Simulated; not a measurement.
# B4PIr2: from a guess to a relaxed structure, part 2 of 3

The task: take a trial cell of B4PIr2 to zero force and stress.

DFT PBE, scalar-relativistic, plane waves, PAW. Earlier steps stand in the parts before.

**3. A loose first relaxation**

input.yaml reads:

```yaml
crystal:
  lattice:
    - [3.64984349, 0.0, 0.0]
    - [0.0, 3.64984349, 0.0]
    - [0.0, 0.0, 6.81945352]
  atoms:
    - { symbol: B, position: [0.0, 0.0, 0.85865558] }
    - { symbol: B, position: [0.0, 0.0, 0.14134442] }
    - { symbol: B, position: [0.5, 0.5, 0.5] }
    - { symbol: B, position: [0.5, 0.5, 0.0] }
    - { symbol: P, position: [0.0, 0.0, 0.5] }
    - { symbol: Ir, position: [0.0, 0.5, 0.77943207] }
    - { symbol: Ir, position: [0.5, 0.0, 0.22056793] }
basis:
  ecutwfc: 420
kpoints:
  mp_grid: { grid: [6, 6, 4] }
hamiltonian:
  xc: pbe
scf:
  occupations: { method: gaussian, width: 0.1 }
  lower_state_search: "off"
output:
  forces: true
  stress: true
  eigenvalues: true
relax:
  adjacent_minimum: "off"
  f_tol: 0.04
  max_steps: 70
  cell: { stress_tol: 0.4 }
```

Command:

```
dft run input.yaml --threads 1 --pin off --max-ram 2560MiB --backend cpu --events-out ev --progress --plain --runs-dir out
```

Output:

```text
Warning: RAYON_NUM_THREADS=1 ignored (pool sized by the plan → 1); use --threads N
Engine: dft, x86_64-unknown-linux-gnu
Pseudopotentials: kind: paw
Pseudopotential: B, paw, valence charge 3, recommended cutoff 420 eV (normal), B.paw
Pseudopotential: P, paw, valence charge 5, recommended cutoff 420 eV (normal), P.paw
Pseudopotential: Ir, paw, valence charge 17, recommended cutoff 420 eV (normal), Ir.paw
Functional definition: PBE
  parameter kappa = 0.804
  parameter beta = 0.06672455060314922
  exchange = pbe_x(kappa = kappa, mu = beta*pi^2/3)
  correlation = pbe_c(beta = beta)
Crystal: 7 atoms, lattice volume = 90.844 Å³
Basis set: ecut = 420 eV, 1783 PW (Γ), exchange–correlation on 50×50×96 points (8 copies of the dense FFT grid, shifted against one another)
Bands: 33, of which v1, the nominal top of the filled ones, is band 26 counted from 1 (25 counted from 0)
Symmetry: 8 space group operations
Space group: P-4m2 (ITA 115), of the structure as read, at distance tolerance 4.5e-5 Å
k-points: 30 of 144 (time reversal used)
Non-local potential: B, projectors of the file, l = 0: 2, l = 1: 2, l = 2: 1
Non-local potential: P, projectors of the file, l = 0: 2, l = 1: 2, l = 2: 2
Non-local potential: Ir, projectors of the file, l = 0: 3, l = 1: 2, l = 2: 2, l = 3: 1
PAW form: soft (Blöchl's): semilocal exchange-correlation on the pseudo side does not see the compensation charge
PAW one-centre angular grid: B, 110 points (default); XC on 64 Gauss nodes
PAW one-centre angular grid: P, 110 points (default); XC on 64 Gauss nodes
PAW one-centre angular grid: Ir, 590 points (default); XC on 64 Gauss nodes
Initial density: superposition of atomic densities (neutral atoms: chi_scale 0, normalization atom), corrected by the library's trained network
Initial wavefunctions: pseudopotential atomic-orbital guess
Functional: x = pbe(κ = 0.804, μ = 0.2195149727645171), c = pbe(β = 0.06672455060314922)
SCF iter   1: F=—  HF=-25243.360964 eV  |F-HF|=—  |Δ(HF+E_count)|=         —  Δρ=1.03e-2  dr2=2.41e-1  ethr=1.77e-3  ⟨swp⟩=6.0  Hψ=4238  notcnv=0
preconditioner: auto → Kerker (q_TF=auto, 2.478 Å⁻¹)  [metal: Δε(μ)=0.098 eV  Ē_g=7.454 eV  σ=0.100 eV  W_gap=0.43  n_scr=20 (ndim 8)  ℏωp=23.0 eV  f_vac=0.000  D(μ)=1.59/eV (n_scr^D=6)]
SCF iter   2: F=—  HF=-25243.336709 eV  |F-HF|=—  |Δ(HF+E_count)|=   2.43e-2  Δρ=5.63e-3  dr2=8.87e-2  ethr=4.73e-4  ⟨swp⟩=1.1  Hψ=1233  notcnv=0  defer=1
SCF iter   3: F=—  HF=-25243.323470 eV  |F-HF|=—  |Δ(HF+E_count)|=   1.32e-2  Δρ=9.36e-4  dr2=1.60e-3  ethr=1.74e-4  ⟨swp⟩=2.2  Hψ=1225  notcnv=0  defer=1
SCF iter   4: F=—  HF=-25243.323336 eV  |F-HF|=—  |Δ(HF+E_count)|=   1.34e-4  Δρ=3.07e-4  dr2=1.98e-4  ethr=3.14e-6  ⟨swp⟩=2.2  Hψ=1365  notcnv=0  defer=4
SCF iter   5: F=—  HF=-25243.323323 eV  |F-HF|=—  |Δ(HF+E_count)|=   1.34e-5  Δρ=7.89e-5  dr2=9.49e-6  ethr=3.88e-7  ⟨swp⟩=2.6  Hψ=1400  notcnv=0  defer=4
SCF iter   6: F=—  HF=-25243.323323 eV  |F-HF|=—  |Δ(HF+E_count)|=   3.41e-7  Δρ=2.08e-5  dr2=4.47e-7  ethr=1.86e-8  ⟨swp⟩=2.0  Hψ=1458  notcnv=0  defer=31
SCF iter   7: F=-25243.323323 eV  HF=-25243.323323 eV  |F-HF|=2.48e-8  |Δ(HF+E_count)|=   4.72e-7  Δρ=4.96e-6  dr2=2.65e-8  ethr=1.96e-10  ⟨swp⟩=9.9  Hψ=4265  notcnv=0
SCF 1 converged in 7 iterations: F = -25243.323323 eV  dr2 = 2.65e-8
relax step   1: F+E_penalty+E_count = -25243.32332301 eV  Δ(F+E_penalty+E_count) = +0.000e0 eV  max|allowed force component| = 3.573e0 eV/Å  Δτ_max = 0.0000 Å  P = -3.884 GPa  Ω = 90.844 Å³  (7 SCF iters, dr2 threshold 1.00e-7 eV, accepted)
Crystal: 7 atoms, lattice volume = 84.751 Å³
Basis set: ecut = 420 eV, 1633 PW (Γ), exchange–correlation on 50×50×96 points (8 copies of the dense FFT grid, shifted against one another)
Initial density: handed on by an earlier stage of this run
Initial wavefunctions: those handed on with the density
iter 1 solved again at ethr=1.16e-3 eV; its pass at ethr=3.10e-3 eV (dr2=5.90e-1 eV) is discarded
SCF iter   1: F=—  HF=-25245.026650 eV  |F-HF|=—  |Δ(HF+E_count)|=         —  Δρ=2.75e-2  dr2=5.96e-1  ethr=1.16e-3  ⟨swp⟩=1.1  Hψ=5480  notcnv=0
preconditioner: auto → Kerker (q_TF=auto, 2.507 Å⁻¹)  [metal: Δε(μ)=0.030 eV  Ē_g=8.069 eV  σ=0.100 eV  W_gap=0.17  n_scr=20 (ndim 8)  ℏωp=23.9 eV  f_vac=0.000  D(μ)=2.85/eV (n_scr^D=16)]
SCF iter   2: F=—  HF=-25244.932431 eV  |F-HF|=—  |Δ(HF+E_count)|=   9.42e-2  Δρ=1.52e-2  dr2=1.88e-1  ethr=1.16e-3  ⟨swp⟩=2.0  Hψ=1083  notcnv=0
SCF iter   3: F=—  HF=-25244.891346 eV  |F-HF|=—  |Δ(HF+E_count)|=   4.11e-2  Δρ=1.55e-3  dr2=2.62e-3  ethr=3.69e-4  ⟨swp⟩=2.2  Hψ=1584  notcnv=0  defer=2
SCF iter   4: F=—  HF=-25244.891490 eV  |F-HF|=—  |Δ(HF+E_count)|=   1.44e-4  Δρ=4.20e-4  dr2=2.62e-4  ethr=5.14e-6  ⟨swp⟩=2.3  Hψ=1615  notcnv=0  defer=5
SCF iter   5: F=—  HF=-25244.891596 eV  |F-HF|=—  |Δ(HF+E_count)|=   1.07e-4  Δρ=1.41e-4  dr2=2.27e-5  ethr=5.14e-7  ⟨swp⟩=2.0  Hψ=1425  notcnv=0  defer=5
SCF iter   6: F=—  HF=-25244.891614 eV  |F-HF|=—  |Δ(HF+E_count)|=   1.75e-5  Δρ=3.78e-5  dr2=1.83e-6  ethr=4.45e-8  ⟨swp⟩=2.0  Hψ=1456  notcnv=0  defer=5
SCF iter   7: F=-25244.891615 eV  HF=-25244.891615 eV  |F-HF|=4.18e-8  |Δ(HF+E_count)|=   1.37e-6  Δρ=1.01e-5  dr2=1.02e-7  ethr=1.37e-9  ⟨swp⟩=8.0  Hψ=4220  notcnv=0
SCF 2 converged in 7 iterations: F = -25244.891615 eV  dr2 = 1.02e-7
relax step   2: F+E_penalty+E_count = -25244.89161532 eV  Δ(F+E_penalty+E_count) = -1.568e0 eV  max|allowed force component| = 2.622e0 eV/Å  Δτ_max = 0.1964 Å  P = +0.940 GPa  Ω = 84.751 Å³  energy of the carried Pulay correction = +4.596e-3 eV  (7 SCF iters, dr2 threshold 7.00e-7 eV, accepted)
Crystal: 7 atoms, lattice volume = 84.519 Å³
Basis set: ecut = 420 eV, 1645 PW (Γ), exchange–correlation on 50×50×96 points (8 copies of the dense FFT grid, shifted against one another)
iter 1 solved again at ethr=2.57e-3 eV; its pass at ethr=3.10e-3 eV (dr2=1.31e0 eV) is discarded
SCF iter   1: F=—  HF=-25245.708811 eV  |F-HF|=—  |Δ(HF+E_count)|=         —  Δρ=3.78e-2  dr2=1.32e0  ethr=2.57e-3  ⟨swp⟩=1.1  Hψ=6015  notcnv=0
preconditioner: auto → Kerker (q_TF=auto, 2.508 Å⁻¹)  [metal: Δε(μ)=0.006 eV  Ē_g=8.127 eV  σ=0.100 eV  W_gap=0.03  n_scr=20 (ndim 8)  ℏωp=23.9 eV  f_vac=0.000  D(μ)=3.49/eV (n_scr^D=36)]
SCF iter   2: F=—  HF=-25245.483539 eV  |F-HF|=—  |Δ(HF+E_count)|=   2.25e-1  Δρ=2.07e-2  dr2=4.37e-1  ethr=2.57e-3  ⟨swp⟩=2.0  Hψ=1079  notcnv=0
SCF iter   3: F=—  HF=-25245.376344 eV  |F-HF|=—  |Δ(HF+E_count)|=   1.07e-1  Δρ=1.83e-3  dr2=5.53e-3  ethr=8.56e-4  ⟨swp⟩=2.4  Hψ=1717  notcnv=0  defer=7
SCF iter   4: F=—  HF=-25245.375757 eV  |F-HF|=—  |Δ(HF+E_count)|=   5.87e-4  Δρ=3.69e-4  dr2=3.07e-4  ethr=1.08e-5  ⟨swp⟩=1.7  Hψ=1310  notcnv=0  defer=10
SCF iter   5: F=—  HF=-25245.375727 eV  |F-HF|=—  |Δ(HF+E_count)|=   2.99e-5  Δρ=1.37e-4  dr2=2.64e-5  ethr=6.02e-7  ⟨swp⟩=2.2  Hψ=1328  notcnv=0  defer=10
SCF iter   6: F=—  HF=-25245.375732 eV  |F-HF|=—  |Δ(HF+E_count)|=   4.68e-6  Δρ=3.92e-5  dr2=1.79e-6  ethr=5.17e-8  ⟨swp⟩=2.3  Hψ=1365  notcnv=0  defer=10
SCF iter   7: F=-25245.375733 eV  HF=-25245.375733 eV  |F-HF|=9.93e-8  |Δ(HF+E_count)|=   1.39e-6  Δρ=1.04e-5  dr2=8.94e-8  ethr=1.37e-9  ⟨swp⟩=8.3  Hψ=4348  notcnv=0
SCF 3 converged in 7 iterations: F = -25245.375733 eV  dr2 = 8.94e-8
relax step   3: F+E_penalty+E_count = -25245.37573332 eV  Δ(F+E_penalty+E_count) = -4.841e-1 eV  max|allowed force component| = 1.061e0 eV/Å  Δτ_max = 0.1962 Å  P = +0.366 GPa  Ω = 84.519 Å³  energy of the carried Pulay correction = +4.776e-3 eV  (7 SCF iters, dr2 threshold 7.00e-7 eV, accepted)
[... 12 lines left out ...]
relax step   4: F+E_penalty+E_count = -25245.48588408 eV  Δ(F+E_penalty+E_count) = -1.102e-1 eV  max|allowed force component| = 1.626e-1 eV/Å  Δτ_max = 0.0469 Å  P = -2.025 GPa  Ω = 85.487 Å³  energy of the carried Pulay correction = +4.023e-3 eV  (6 SCF iters, dr2 threshold 7.00e-7 eV, accepted)
[... 11 lines left out ...]
relax step   5: F+E_penalty+E_count = -25245.53629736 eV  Δ(F+E_penalty+E_count) = -5.041e-2 eV  max|allowed force component| = 5.415e-1 eV/Å  Δτ_max = 0.0300 Å  P = +3.480 GPa  Ω = 83.335 Å³  energy of the carried Pulay correction = +5.709e-3 eV  (6 SCF iters, dr2 threshold 7.00e-7 eV, accepted)
[... 12 lines left out ...]
relax step   6: F+E_penalty+E_count = -25245.61888764 eV  Δ(F+E_penalty+E_count) = -8.259e-2 eV  max|allowed force component| = 5.518e-1 eV/Å  Δτ_max = 0.0335 Å  P = +1.788 GPa  Ω = 84.037 Å³  energy of the carried Pulay correction = +5.155e-3 eV  (6 SCF iters, dr2 threshold 7.00e-7 eV, accepted)
[... 11 lines left out ...]
relax step   7: F+E_penalty+E_count = -25245.60807822 eV  Δ(F+E_penalty+E_count) = +1.081e-2 eV  max|allowed force component| = 6.187e-1 eV/Å  Δτ_max = 0.0570 Å  P = +1.317 GPa  Ω = 84.462 Å³  energy of the carried Pulay correction = +4.821e-3 eV  (6 SCF iters, dr2 threshold 7.00e-7 eV, rejected (line search))
[... 11 lines left out ...]
relax step   8: F+E_penalty+E_count = -25245.65622716 eV  Δ(F+E_penalty+E_count) = -3.734e-2 eV  max|allowed force component| = 2.970e-2 eV/Å  Δτ_max = 0.0433 Å  P = +0.328 GPa  Ω = 84.853 Å³  energy of the carried Pulay correction = +4.516e-3 eV  (7 SCF iters, accepted)
[... 13 lines left out ...]
relax step   9: F+E_penalty+E_count = -25245.65645020 eV  Δ(F+E_penalty+E_count) = -2.230e-4 eV  max|allowed force component| = 2.614e-2 eV/Å  Δτ_max = 0.0041 Å  P = -0.202 GPa  Ω = 85.096 Å³  energy of the carried Pulay correction = +4.327e-3 eV  (6 SCF iters, dr2 threshold 5.08e-7 eV, accepted)
Basis set: ecut = 420 eV, 1691 PW (Γ), exchange–correlation on 54×54×80 points (8 copies of the dense FFT grid, shifted against one another)
Initial wavefunctions: pseudopotential atomic-orbital guess (no wavefunctions were taken with the density)
iter 1 solved again at ethr=5.49e-7 eV; its pass at ethr=3.10e-3 eV (dr2=2.80e-4 eV) is discarded
SCF iter   1: F=—  HF=-25245.658640 eV  |F-HF|=—  |Δ(HF+E_count)|=         —  Δρ=4.71e-4  dr2=1.31e-5  ethr=5.49e-7  ⟨swp⟩=3.0  Hψ=6914  notcnv=0
preconditioner: auto → Resta (q_TF=auto, 2.505 Å⁻¹)  ε∞=9.6  [insulator: Δε(μ)=0.107 eV  Ē_g=8.130 eV  σ=0.100 eV  W_gap=0.55  n_scr=20 (ndim 8)  ℏωp=23.8 eV  f_vac=0.007  D(μ)=2.18/eV (n_scr^D=14)  ε∞_Penn≈9.6]
SCF iter   2: F=—  HF=-25245.659175 eV  |F-HF|=—  |Δ(HF+E_count)|=   5.35e-4  Δρ=2.41e-4  dr2=3.36e-6  ethr=2.57e-8  ⟨swp⟩=2.3  Hψ=1480  notcnv=0
SCF iter   3: F=—  HF=-25245.659384 eV  |F-HF|=—  |Δ(HF+E_count)|=   2.09e-4  Δρ=8.95e-6  dr2=1.88e-8  ethr=6.59e-9  ⟨swp⟩=2.0  Hψ=1490  notcnv=0
iter 4 did not close the SCF: its close was put off for the readings that it lacked (scf_convergence_deferred on its scf_iter line)
SCF iter   4: F=-25245.659384 eV  HF=-25245.659384 eV  |F-HF|=3.57e-10  |Δ(HF+E_count)|=   4.40e-8  Δρ=1.02e-6  dr2=7.28e-10  ethr=3.68e-11  ⟨swp⟩=2.1  Hψ=1618  notcnv=0
iter 5 did not close the SCF: its close was put off for the readings that it lacked (scf_convergence_deferred on its scf_iter line)
SCF iter   5: F=-25245.659384 eV  HF=-25245.659384 eV  |F-HF|=1.35e-10  |Δ(HF+E_count)|=  4.95e-10  Δρ=3.29e-7  dr2=1.31e-10  ethr=1.43e-12  ⟨swp⟩=2.3  Hψ=1549  notcnv=0
SCF iter   6: F=-25245.659384 eV  HF=-25245.659384 eV  |F-HF|=1.82e-11  |Δ(HF+E_count)|=  1.35e-10  Δρ=9.92e-8  dr2=1.30e-11  ethr=1.00e-12  ⟨swp⟩=3.6  Hψ=3459  notcnv=0
SCF 10 converged in 6 iterations: F = -25245.659384 eV  dr2 = 1.30e-11
relax step  10: F+E_penalty+E_count = -25245.65938377 eV  Δ(F+E_penalty+E_count) = -2.934e-3 eV  max|allowed force component| = 2.586e-2 eV/Å  Δτ_max = 0.0000 Å  P = -0.149 GPa  Ω = 85.096 Å³  stress off target by 2.05e-1 GPa  SCF on the basis re-selected at this cell (its energy is not comparable with the rows above)  (6 SCF iters)
basis re-selected at this cell: Δ(F+E_penalty+E_count) = -2.934e-3 eV, ΔP = +0.053 GPa vs the last step (what re-selecting the basis moved, of the pressure what is left beyond the Pulay correction that the steps carried, after the strain that the cell walked since its last selection, with what the two solves' SCF thresholds leave and, on support functions, any second-order correction that the steps lacked; it is no measure of the basis error at this ecutwfc). The dense FFT grid was sized anew with the basis: this SCF ran on 27×27×40 points, the steps before it on 25×25×48, so part of this shift can come from that change (see relax.cell in the input reference). This SCF's stress stands 2.05e-1 GPa from its target on what of the cell is left free (relax.cell.stress_tol is 4.00e-1 GPa) and its largest allowed force component is 2.59e-2 eV/Å (relax.f_tol is 4.00e-2 eV/Å): within both
SCF converged after 6 iterations
Free energy (F): -25245.659384 eV
Harris-Foulkes:  -25245.659384 eV  (|F-HF|=1.82e-11)
Internal energy: -25245.648466 eV  (E = F + TS)
E sigma→0 (E₀):  -25245.653925 eV
Entropy (-TS):   -0.010918 eV (-1.560 meV/atom)
Fermi energy:    13.142060 eV
--- Per-component energies (eV) ---
  E_band       = -472.631933
  E_kinetic    = 1496.237643
  E_local      = -4092.689308  (includes V_loc(G=0)·N_el)
  E_nonlocal   = 227.557241
  E_hartree    = 1593.540131
  E_xc         = -722.156727
  E_vxc        = -808.663535  (∫ρ·V_xc dr)
  E_paw        = -19330.248217  (= ΣΔE_a)
  E_vpaw       = -482.154511  (= ΣTr[D̂ρ^β])
  E_aug_tail   = 0.000120  (compensation charges beyond the density's cutoff)
  E_ewald      = -4417.889348
  E_smearing   = -0.010918  (= −TS)
  E_closure    = 0.000000  (closes the sum)
  Σ components = -25245.659384   (vs F -25245.659384, Δ=0.00e0)
--- Forces (eV/Å), atoms counted from 1 ---
  atom   1  B     -0.00000000    -0.00000000    -0.02586275
  atom   2  B     -0.00000000    -0.00000000     0.02586275
  atom   3  B     -0.00000000    -0.00000000     0.00000000
  atom   4  B      0.00000000    -0.00000000    -0.00000000
  atom   5  P      0.00000000     0.00000000     0.00000000
  atom   6  Ir     0.00000000     0.00000000     0.01025139
  atom   7  Ir     0.00000000     0.00000000    -0.01025139
  max |Σ_I F_I| component: 3.82e-16 eV/Å
--- Stress (GPa, compression-positive) ---
       -0.120942       0.000000      -0.000000
        0.000000      -0.120942      -0.000000
        0.000000      -0.000000      -0.204640
  P = ⅓ Tr σ = -0.1488 GPa (-1.488 kbar)
--- Band table (eV; the first three rows and the last of 30) ---
  k-point 0: bands = ["-79.3009", "-79.3008", "-36.4861", "-36.4861", "-36.1270", "-36.1157", "-36.1157", "-36.1128", "-1.3970", "2.7611", "3.7833", "4.9432", "6.7120", "6.7120", "7.5528", "9.4078", "9.4078", "9.4465", "9.7803", "9.7803", "10.0170", "10.1963", "10.7487", "10.8345", "14.4620", "15.2936", "15.2936", "15.7869", "15.8651", "15.8651", "17.5696", "17.6038", "18.1592"]
  k-point 1: bands = ["-79.3009", "-79.3008", "-36.4860", "-36.4860", "-36.1259", "-36.1157", "-36.1157", "-36.1139", "-1.2901", "1.9869", "4.5793", "5.1191", "6.7371", "6.7371", "7.3035", "8.7453", "8.7453", "9.1130", "10.0642", "10.4370", "10.6903", "10.8419", "10.8419", "11.5533", "13.6326", "14.2241", "14.2241", "15.0372", "16.0976", "16.0976", "17.5003", "18.0264", "18.5731"]
  k-point 2: bands = ["-79.3009", "-79.3008", "-36.4860", "-36.4860", "-36.1245", "-36.1157", "-36.1157", "-36.1153", "-1.1647", "1.5003", "5.1448", "5.1670", "6.7658", "6.7658", "7.3576", "8.4452", "8.4452", "8.5527", "10.1219", "10.6214", "10.8123", "12.0487", "12.0487", "12.3643", "12.8646", "12.8646", "13.3432", "13.7241", "16.4148", "16.4148", "17.4444", "18.1509", "18.1703"]
  k-point 29: bands = ["-79.3008", "-79.3008", "-36.4984", "-36.4908", "-36.1250", "-36.1192", "-36.1192", "-36.1189", "0.5465", "3.8887", "5.5837", "5.5837", "5.5989", "6.5868", "6.8927", "7.0919", "7.0919", "8.0958", "9.0214", "9.0214", "10.5213", "10.9599", "11.0666", "11.0666", "11.6670", "12.4999", "12.4999", "16.4101", "17.0864", "17.2838", "17.2838", "17.6202", "17.6202"]
--- Relaxed structure (9 steps of the walk, 8 accepted, 1 SCFs on fresh bases) ---
  F+E_penalty+E_count = -25245.65938377 eV   max|allowed force component| = 2.586e-2 eV/Å   (the final SCF, on the basis selected at the relaxed cell)
  cell:  # Å, volume = 85.0955 Å³
    - [3.8576892583797804, 4.6910489318053545e-34, -1.3760410199962372e-32]
    - [4.6910489318053545e-34, 3.8576892583797804, 0.0]
    - [-2.571027443556965e-32, 0.0, 5.718107854592452]
  atoms:
    - { symbol: B, position: [-9.083542464003097e-34, 0.0, 0.8602935980452567] }
    - { symbol: B, position: [6.2190228487988026e-34, -1.6472184286297693e-83, 0.1397064019547432] }
    - { symbol: B, position: [0.5, 0.5, 0.5] }
    - { symbol: B, position: [0.5, 0.5, 2.9071847320136366e-19] }
    - { symbol: P, position: [4.1460152325325596e-35, 0.0, 0.5] }
    - { symbol: Ir, position: [1.2287281507323698e-33, 0.5, 0.7231502079482154] }
    - { symbol: Ir, position: [0.5, 1.0691058840368783e-50, 0.2768497920517846] }
```

It took 50 s on 1 thread of INTEL XEON PLATINUM 8581C at 2.10GHz (Emerald Rapids), shared host; peak memory 0.41 GiB.

Step by step:

| step | energy from step 1 (eV/cell) | largest force component (eV/Å) | pressure (GPa) | volume (Å³) |
| --- | --- | --- | --- | --- |
| 1 | 0.0000 | 3.5730 | -3.88 | 90.84 |
| 2 | -1.5683 | 2.6221 | 0.94 | 84.75 |
| 3 | -2.0524 | 1.0606 | 0.37 | 84.52 |
| 4 | -2.1626 | 0.1626 | -2.03 | 85.49 |
| 5 | -2.2130 | 0.5415 | 3.48 | 83.33 |
| 6 | -2.2956 | 0.5518 | 1.79 | 84.04 |
| 7 | -2.2848 | 0.6187 | 1.32 | 84.46 |
| 8 | -2.3329 | 0.0297 | 0.33 | 84.85 |
| 9 | -2.3331 | 0.0261 | -0.20 | 85.10 |
| 10 | -2.3361 | 0.0259 | -0.15 | 85.10 |

Step 1 is the start. Step 10 repeats the geometry before it on a plane-wave basis chosen anew for that cell, so its energy need not be comparable with the rows above. Step 7 was tried and not accepted.

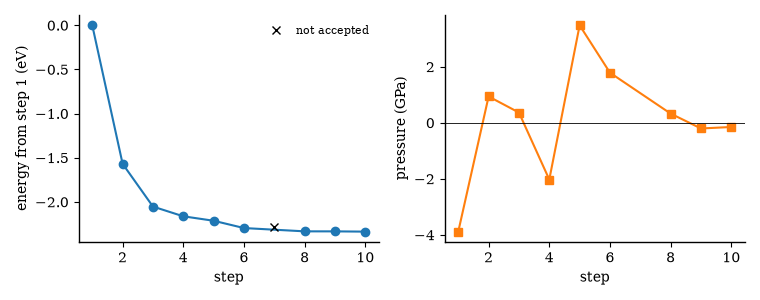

Energy and pressure along the relaxation.

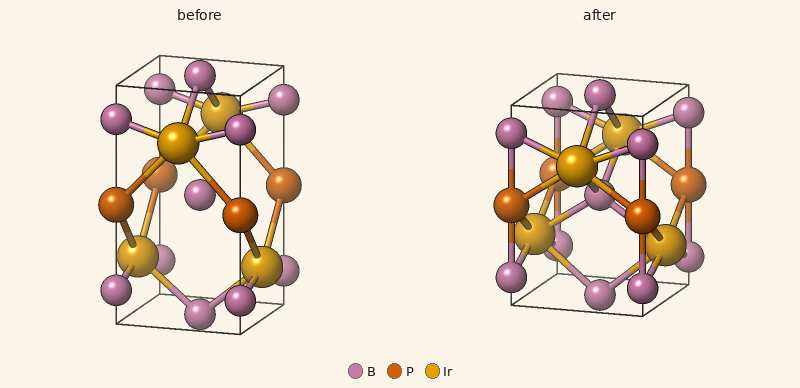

The structure before (left) and after (right) the relaxation, drawn at the same scale.

|  | before | after | change |
| --- | --- | --- | --- |
| a (Å) | 3.650 | 3.858 | +5.7 % |
| b (Å) | 3.650 | 3.858 | +5.7 % |
| c (Å) | 6.819 | 5.718 | -16.2 % |
| volume (Å³/atom) | 12.98 | 12.16 | -6.3 % |
| shortest distance (Å) | 1.903 | 1.598 | -16.1 % |
| space group (0.01 Å) | P-4m2 | P-4m2 | same |

Forces and stress were held to the start's 8 operations: a distortion of lower symmetry was not tested.

**4. Spin check on a coarse mesh**

input.yaml reads:

```yaml
crystal:
  lattice:
    - [3.8576892584, 0.0, 0.0]
    - [0.0, 3.8576892584, 0.0]
    - [0.0, 0.0, 5.7181078546]
  atoms:
    - { symbol: B, position: [0.0, 0.0, 0.860293598] }
    - { symbol: B, position: [0.0, 0.0, 0.139706402] }
    - { symbol: B, position: [0.5, 0.5, 0.5] }
    - { symbol: B, position: [0.5, 0.5, 0.0] }
    - { symbol: P, position: [0.0, 0.0, 0.5] }
    - { symbol: Ir, position: [0.0, 0.5, 0.7231502079], spin: 1.0 }
    - { symbol: Ir, position: [0.5, 0.0, 0.2768497921], spin: 1.0 }
basis:
  ecutwfc: 420
kpoints:
  mp_grid: { grid: [4, 4, 4] }
hamiltonian:
  xc: pbe
scf:
  occupations: { method: gaussian, width: 0.1 }
  lower_state_search: "off"
output:
  forces: true
  stress: true
  eigenvalues: true
  populations: true
magnetization:
  spin_polarized: true
```

Command:

```
dft run input.yaml --threads 1 --pin off --max-ram 2560MiB --backend cpu --events-out ev --progress --plain --runs-dir out
```

Output, shortened:

```text
[...]
SCF converged after 16 iterations
Magnetization: -0.0000 μB (25.5000 up, 25.5000 down)
Absolute magnetization: 0.0000 μB (∫|ρ↑−ρ↓|, with the PAW one-centre terms)
Spin contamination: 0.0000 ħ² per cell (⟨S²⟩ above its minimum at these occupations)
[...]
Free energy (F): -25245.630202 eV
[...]
E sigma→0 (E₀):  -25245.621053 eV
Entropy (-TS):   -0.018298 eV (-2.614 meV/atom)
Fermi energy:    13.058270 eV
[...]
        0.000000       0.000000      -1.877639
  P = ⅓ Tr σ = -0.2279 GPa (-2.279 kbar)
--- Band table (eV; the first three rows and the last of 36) ---
[...]
--- Löwdin populations: 7 sites ---
  site symbol       q [e]    m [muB]
     0      B      3.3953    -0.0000
     1      B      3.3953    -0.0000
     2      B      3.4805    -0.0000
     3      B      3.3117    -0.0000
     4      P      4.4261     0.0000
     5     Ir     16.3076     0.0000
     6     Ir     16.3076     0.0000
  spilling = 0.007368 (of n_electrons = 51.000000)
```

Wall time 10 s (1 thread of INTEL XEON PLATINUM 8581C at 2.10GHz (Emerald Rapids), shared host); peak memory 0.39 GiB.

Per atom:

```csv
atom,Löwdin electrons
B1,3.40
B2,3.40
B3,3.48
B4,3.31
P5,4.43
Ir6,16.31
Ir7,16.31
```

The Löwdin counts miss 0.38 of the 51 electrons, which the atomic orbitals do not span, so they are no charges.

The same cell is solved with trial moments on Ir. The largest site moment that stays is 0.00 μB and the cell's total 0.00 μB. The workflow keeps spin only above 0.25 μB on a site, so the next run goes without spin.

(Part 2 of 3 ends here.)
